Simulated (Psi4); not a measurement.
**Run report: AlNH$_{2}$Cl, geometry relaxation (part 1 of 4)**

System: AlNH$_{2}$Cl, multiplicity 2, SMILES [NH2][Al][Cl].
Method: B3LYP/def2-SVPD, UKS (Psi4 1.11).

The geometry comes from this level: PBE0-D4/def2-TZVP.

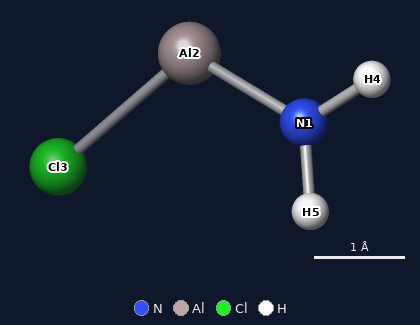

Figure 1. The input geometry (ball-and-stick view, seen at a tilt; atoms are numbered from 1 in the order of the input). Sticks mark near contacts. Bond lengths as drawn: Al–Cl 2.12 Å, Al–N 1.76 Å and H–N 1.01 Å.

## Input (input.inp)
```
memory 1.6 GB

molecule {
  0 2
  N
  Al 1 1.764931
  Cl 2 2.116054 1 116.66369
  H 1 1.006777 2 124.89908 3 179.97292
  H 1 1.008829 4 110.96273 2 179.98219
  units angstrom
  symmetry c1
}

set basis def2-SVPD
set reference uks

optimize('b3lyp')
```

Run as:
```bash
psi4 -i input.inp -o input.out -n 1
```

## The program's output
```
Psi4 1.11 release

gradient() will perform analytic gradient computation.

   => Loading Basis Set <=

    Name: DEF2-SVPD
    Role: ORBITAL
    Keyword: BASIS

         ---------------------------------------------------------
                                   SCF
                              UKS Reference
                        1 Threads,   1525 MiB Core
         ---------------------------------------------------------

  ==> Geometry <==

    Molecular point group: c1
    Full point group: C1

    Geometry (in Angstrom), charge = 0, multiplicity = 2:

       Center              X                  Y                   Z               Mass
    ------------   -----------------  -----------------  -----------------  -----------------
         N            0.000003728473     0.848237099970    -1.813448471648    14.003074004430
         AL           0.000003728473     0.848237099970    -0.048517471648    26.981538530000
         CL           0.000003728473    -1.042787159114     0.901067586402    34.968852682000
         H           -0.000386535484     1.673956301997    -2.389458519153     1.007825032230
         H            0.000105543797     0.013242975404    -2.379593994296     1.007825032230

  Running in c1 symmetry.

  Rotational constants: A =      0.93283  B =      0.12195  C =      0.10785 [cm^-1]
  Rotational constants: A =  27965.66041  B =   3655.97433  C =   3233.28435 [MHz]
  Nuclear repulsion =  119.524170795089432

  Charge       = 0
  Multiplicity = 2
  Electrons    = 39
  Nalpha       = 20
  Nbeta        = 19

  ==> Algorithm <==

  SCF Algorithm Type is DF.
  DIIS enabled.
  MOM disabled.
  Fractional occupation disabled.
  Guess Type is SAD.
  Energy threshold   = 1.00e-08
  Density threshold  = 1.00e-08
  Integral threshold = 1.00e-12

  ==> Primary Basis <==

  Basis Set: DEF2-SVPD
    Blend: DEF2-SVPD
    Number of shells: 37
    Number of basis functions: 87
    Number of Cartesian functions: 93
    Spherical Harmonics?: true
    Max angular momentum: 2

  ==> DFT Potential <==

   => LibXC <=

    Version 7.1.2

   => Composite Functional: B3LYP <=

    B3LYP Hyb-GGA Exchange-Correlation Functional

    Deriv               =              1
    GGA                 =           TRUE
    Meta                =          FALSE

    Exchange Hybrid     =           TRUE
    MP2 Hybrid          =          FALSE

   => Exchange Functionals <=

    0.0800   Slater exchange
    0.7200         Becke 88

   => Exact (HF) Exchange <=

    0.2000               HF

   => Correlation Functionals <=

    0.1900   Vosko, Wilk & Nusair (VWN5_RPA)
    0.8100   Lee, Yang & Parr

   => LibXC Density Thresholds  <==

    XC_HYB_GGA_XC_B3LYP:  1.00E-15

   => Molecular Quadrature <=

    Radial Scheme          =       TREUTLER
    Pruning Scheme         =           NONE
    Nuclear Scheme         =       TREUTLER

    Blocking Scheme        =         OCTREE
    BS radius alpha        =              1
    Pruning alpha          =              1
    Radial Points          =             75
    Spherical Points       =            302
    Total Points           =         109472
    Total Blocks           =            910
    Max Points             =            256
    Max Functions          =             86
    Weights Tolerance      =       1.00E-15

   => Loading Basis Set <=

    Name: (DEF2-SVPD AUX)
    Role: JKFIT
    Keyword: DF_BASIS_SCF

  ==> Integral Setup <==

  DFHelper Memory: AOs need 0.023 GiB; user supplied 0.882 GiB.
  SCF_SUBTYPE=INCORE selected. In-core MEM_DF algorithm will be used.
  Using in-core AOs.

  ==> MemDFJK: Density-Fitted J/K Matrices <==

    J tasked:                   Yes
    K tasked:                   Yes
    wK tasked:                   No
    Memory [MiB]:               902
    Algorithm:                 Core
    Schwarz Cutoff:           1E-12
    Mask sparsity (%):       1.0305
    Fitting Condition:        1E-10

   => Auxiliary Basis Set <=

  Basis Set: (DEF2-SVPD AUX)
    Blend: DEF2-UNIVERSAL-JKFIT
    Number of shells: 113
    Number of basis functions: 369
    Number of Cartesian functions: 443
    Spherical Harmonics?: true
    Max angular momentum: 4

  Cached 100.0% of DFT collocation blocks in 0.236 [GiB].

  Minimum eigenvalue in the overlap matrix is 1.8971220320E-04.
  Reciprocal condition number of the overlap matrix is 2.7178788697E-05.
    Using symmetric orthogonalization.

  ==> Pre-Iterations <==

  SCF Guess: Superposition of Atomic Densities via on-the-fly atomic UHF (no occupation information).

   -------------------------
    Irrep   Nso     Nmo
   -------------------------
     A         87      87
   -------------------------
    Total      87      87
   -------------------------

  ==> Iterations <==

                           Total Energy        Delta E     RMS |[F,P]|

   @DF-UKS iter SAD:  -757.97933894399682   -7.57979e+02   0.00000e+00
   @DF-UKS iter   1:  -758.09967513928211   -1.20336e-01   9.90149e-03 DIIS/ADIIS
   @DF-UKS iter   2:  -756.76926828615160    1.33041e+00   1.71667e-02 DIIS/ADIIS
   @DF-UKS iter   3:  -758.40584224846498   -1.63657e+00   2.37343e-03 DIIS/ADIIS
   @DF-UKS iter   4:  -758.43464667994897   -2.88044e-02   1.06523e-03 DIIS/ADIIS
   @DF-UKS iter   5:  -758.43921817754722   -4.57150e-03   2.46891e-04 DIIS/ADIIS
   @DF-UKS iter   6:  -758.43949129756913   -2.73120e-04   1.02693e-04 DIIS/ADIIS
   @DF-UKS iter   7:  -758.43954493719275   -5.36396e-05   1.45179e-05 DIIS
   @DF-UKS iter   8:  -758.43954694821264   -2.01102e-06   5.65958e-06 DIIS
   @DF-UKS iter   9:  -758.43954724697835   -2.98766e-07   1.64130e-06 DIIS
   @DF-UKS iter  10:  -758.43954728509743   -3.81191e-08   6.87925e-07 DIIS
   @DF-UKS iter  11:  -758.43954729006077   -4.96334e-09   2.73207e-07 DIIS
   @DF-UKS iter  12:  -758.43954729052189   -4.61114e-10   5.80708e-08 DIIS
   @DF-UKS iter  13:  -758.43954729054667   -2.47837e-11   1.48245e-08 DIIS
   @DF-UKS iter  14:  -758.43954729054838   -1.70530e-12   4.88414e-09 DIIS
  Energy and wave function converged.

  ==> Post-Iterations <==

   Electrons on quadrature grid:
      Nalpha   =   20.0000024619 ; deviation = 2.462e-06
      Nbeta    =   19.0000023582 ; deviation = 2.358e-06
      Ntotal   =   39.0000048202 ; deviation = 4.820e-06

   @Spin Contamination Metric:   1.382628827E-03
   @S^2 Expected:                7.500000000E-01
   @S^2 Observed:                7.513826288E-01
   @S   Expected:                5.000000000E-01
   @S   Observed:                5.000000000E-01

    Orbital Energies [Eh]
    ---------------------

    Alpha Occupied:

       1A   -101.496464     2A    -56.069496     3A    -14.316942
       4A     -9.449642     5A     -7.215303     6A     -7.210795
       7A     -7.210508     8A     -4.167770     9A     -2.724719
      10A     -2.723920    11A     -2.720406    12A     -0.834590
      13A     -0.807128    14A     -0.495107    15A     -0.455605
      16A     -0.387379    17A     -0.332938    18A     -0.329322
      19A     -0.280493    20A     -0.218981

    Alpha Virtual:

      21A     -0.041756    22A     -0.000638    23A      0.013414
      24A      0.041694    25A      0.063501    26A      0.072795
      27A      0.082303    28A      0.087717    29A      0.093273
      30A      0.105807    31A      0.111834    32A      0.124014
      33A      0.136926    34A      0.174430    35A      0.184861
      36A      0.210632    37A      0.214283    38A      0.236261
      39A      0.243430    40A      0.253369    41A      0.265578
      42A      0.295475    43A      0.295708    44A      0.313939
      45A      0.338988    46A      0.346458    47A      0.369498
      48A      0.379170    49A      0.390175    50A      0.440436
      51A      0.451074    52A      0.468270    53A      0.496641
      54A      0.511528    55A      0.549967    56A      0.611693
      57A      0.641537    58A      0.720027    59A      0.755380
      60A      0.758412    61A      0.819350    62A      0.865226
      63A      0.974740    64A      0.979475    65A      0.989213
      66A      0.993089    67A      1.029251    68A      1.035514
      69A      1.058935    70A      1.082098    71A      1.122037
      72A      1.156700    73A      1.276716    74A      1.432962
      75A      1.513262    76A      1.567911    77A      1.653859
      78A      1.747305    79A      1.850443    80A      1.994837
      81A      2.196436    82A      2.352528    83A      2.512975
      84A      2.643761    85A      2.866320    86A      3.212842
      87A      3.473145

    Beta Occupied:

       1A   -101.495671     2A    -56.066330     3A    -14.314933
       4A     -9.448862     5A     -7.213311     6A     -7.210336
       7A     -7.209696     8A     -4.163044     9A     -2.721523
      10A     -2.719031    11A     -2.715625    12A     -0.831367
      13A     -0.802546    14A     -0.493102    15A     -0.444754
      16A     -0.378766    17A     -0.331307    18A     -0.325561
      19A     -0.279232

    Beta Virtual:

      20A     -0.113299    21A     -0.016268    22A      0.006935
      23A      0.025265    24A      0.051666    25A      0.068690
      26A      0.073409    27A      0.086248    28A      0.089790
      29A      0.096816    30A      0.109808    31A      0.111983
      32A      0.126430    33A      0.140282    34A      0.177217
      35A      0.195034    36A      0.211653    37A      0.219356
      38A      0.238931    39A      0.249344    40A      0.257862
      41A      0.267497    42A      0.300728    43A      0.303222
      44A      0.326033    45A      0.346753    46A      0.354948
      47A      0.371711    48A      0.381763    49A      0.392241
      50A      0.460182    51A      0.466711    52A      0.473615
      53A      0.499243    54A      0.515511    55A      0.561528
      56A      0.622677    57A      0.657044    58A      0.733589
      59A      0.763473    60A      0.770642    61A      0.822755
      62A      0.869697    63A      0.976312    64A      0.982048
      65A      0.992848    66A      0.995579    67A      1.035133
      68A      1.038391    69A      1.060621    70A      1.085889
      71A      1.125781    72A      1.163472    73A      1.279275
      74A      1.436769    75A      1.516521    76A      1.570232
      77A      1.654853    78A      1.748486    79A      1.852357
      80A      1.996422    81A      2.199653    82A      2.354579
      83A      2.516383    84A      2.645515    85A      2.870772
      86A      3.215376    87A      3.476575

    Final Occupation by Irrep:
              A
    DOCC [    19 ]
    SOCC [     1 ]
    NA   [    20 ]
    NB   [    19 ]

  @DF-UKS Final Energy:  -758.43954729054838

   => Energetics <=

    Nuclear Repulsion Energy =            119.5241707950894323
    One-Electron Energy =               -1285.9518844035492293
    Two-Electron Energy =                 452.0019460126461581
    DFT Exchange-Correlation Energy =     -44.0137796947348434
    Empirical Dispersion Energy =           0.0000000000000000
    VV10 Nonlocal Energy =                  0.0000000000000000
    Total Energy =                       -758.4395472905483757

  UHF NO Occupations:
  HONO-2 :   18  A 1.9997004
  HONO-1 :   19  A 1.9996757
  HONO-0 :   20  A 1.0000000
  LUNO+0 :   21  A 0.0003243
  LUNO+1 :   22  A 0.0002996
  LUNO+2 :   23  A 0.0000418
  LUNO+3 :   24  A 0.0000078

Computation Completed

Properties will be evaluated at   0.000000,   0.000000,   0.000000 [a0]

Properties computed using the SCF density matrix

 Multipole Moments:

 ------------------------------------------------------------------------------------
     Multipole            Electronic (a.u.)      Nuclear  (a.u.)        Total (a.u.)
 ------------------------------------------------------------------------------------

 L = 1.  Multiply by 2.5417464519 to convert [e a0] to [Debye]
 Dipole X            :          0.0001538           -0.0002703           -0.0001165
 Dipole Y            :         -1.0759428            1.7471644            0.6712216
 Dipole Z            :          4.6041231           -5.2454450           -0.6413219
 Magnitude           :                                                    0.9283492

 ------------------------------------------------------------------------------------

	total time  =          6 seconds =       0.10 minutes

         ------------------------------------------------------------
                                   SCF GRAD
         ------------------------------------------------------------

  ==> Geometry <==

    Molecular point group: c1
    Full point group: C1

    Geometry (in Angstrom), charge = 0, multiplicity = 2:

       Center              X                  Y                   Z               Mass
    ------------   -----------------  -----------------  -----------------  -----------------
         N            0.000003728473     0.848237099970    -1.813448471648    14.003074004430
         AL           0.000003728473     0.848237099970    -0.048517471648    26.981538530000
         CL           0.000003728473    -1.042787159114     0.901067586402    34.968852682000
         H           -0.000386535484     1.673956301997    -2.389458519153     1.007825032230
         H            0.000105543797     0.013242975404    -2.379593994296     1.007825032230

  Nuclear repulsion =  119.524170795089432

  ==> Basis Set <==

  Basis Set: DEF2-SVPD
    Blend: DEF2-SVPD
    Number of shells: 37
    Number of basis functions: 87
    Number of Cartesian functions: 93
    Spherical Harmonics?: true
    Max angular momentum: 2

  ==> DFJKGrad: Density-Fitted SCF Gradients <==

    Gradient:                    1
    J tasked:                  Yes
    K tasked:                  Yes
    wK tasked:                  No
    Integrals threads:           1
    Memory [MiB]:             1144
    Schwarz Cutoff:          1E-12
    Fitting Condition:       1E-10

   => Auxiliary Basis Set <=

  Basis Set: (DEF2-SVPD AUX)
    Blend: DEF2-UNIVERSAL-JKFIT
    Number of shells: 113
    Number of basis functions: 369
    Number of Cartesian functions: 443
    Spherical Harmonics?: true
    Max angular momentum: 4

   => Molecular Quadrature <=

    Radial Scheme          =       TREUTLER
    Pruning Scheme         =           NONE
    Nuclear Scheme         =       TREUTLER

    Blocking Scheme        =         OCTREE
    BS radius alpha        =              1
    Pruning alpha          =              1
    Radial Points          =             75
    Spherical Points       =            302
    Total Points           =         109472
    Total Blocks           =            910
    Max Points             =            256
    Max Functions          =             86
    Weights Tolerance      =       1.00E-15

  -Total Gradient:
     Atom            X                  Y                   Z
    ------   -----------------  -----------------  -----------------
       1        0.000003283215    -0.000685307372     0.002955278905
       2        0.000001497965    -0.008080764793    -0.005601844829
       3       -0.000001881672     0.008647728181    -0.004782890567
       4       -0.000002264973    -0.004641700450     0.003653523840
       5       -0.000000561321     0.004779441432     0.003677567722

	total time  =          1 seconds =       0.02 minutes

    			-----------------------------------------

    			 OPTKING 3.0: for geometry optimizations

    			        with contributions from

    			-----------------------------------------

	                            ===> Fragment 1 <==

	 Z (Atomic Numbers)          Masses                          Geom
	       7.000000            14.003074          0.00000705  1.60293581 -3.42692095
	      13.000000            26.981539          0.00000705  1.60293581 -0.09168473
	      17.000000            34.968853          0.00000705 -1.97058214  1.70277096
	       1.000000             1.007825         -0.00073045  3.16331896 -4.51542219
	       1.000000             1.007825          0.00019945  0.02502560 -4.49678094

	 - Coordinate -           - BOHR/RAD -       - ANG/DEG -
	 R(1,2)           =         3.335236           1.764931
	 R(1,4)           =         1.902533           1.006777
	 R(1,5)           =         1.906411           1.008829
	 R(2,3)           =         3.998763           2.116054
	 B(1,2,3)         =         2.036166         116.663690
	 B(2,1,4)         =         2.179900         124.899080
	 B(2,1,5)         =         2.166620         124.138187
	 B(4,1,5)         =         1.936665         110.962730
	 D(3,2,1,4)       =         3.141120         179.972920
	 D(3,2,1,5)       =        -0.000122          -0.006986

	        --- Internal Coordinate Step in ANG or DEG, aJ/ANG or AJ/DEG ---
	-------------------------------------------------------------------------------
	           Coordinate      Previous         Force          Change          New
	           ----------      --------        ------          ------        ------
	               R(1,2)       1.76493        0.08538        0.01879       1.78373
	               R(1,4)       1.00678        0.04866        0.00671       1.01348
	               R(1,5)       1.00883        0.04976        0.00691       1.01574
	               R(2,3)       2.11605        0.08110        0.02154       2.13759
	             B(1,2,3)     116.66369        0.00013        0.37862     117.04231
	             B(2,1,4)     124.89908        0.00002        0.09062     124.98970
	             B(2,1,5)     124.13819        0.00002        0.07779     124.21598
	             B(4,1,5)     110.96273       -0.00004       -0.16841     110.79432
	           D(3,2,1,4)     179.97292        0.00000        0.01698     179.98990
	           D(3,2,1,5)      -0.00699       -0.00000       -0.00021      -0.00720
	-------------------------------------------------------------------------------

	                                 ==> Convergence Check <==

	Measures of convergence in internal coordinates in au.

	Criteria marked as inactive (o), active & met (*), and active & unmet ( ).
```

The Psi4 run behind this (5 atoms in its input) took 21 s of wall time on one thread of Intel Xeon 6975P-C (Granite Rapids). The host was shared with other jobs, which can slow a run.
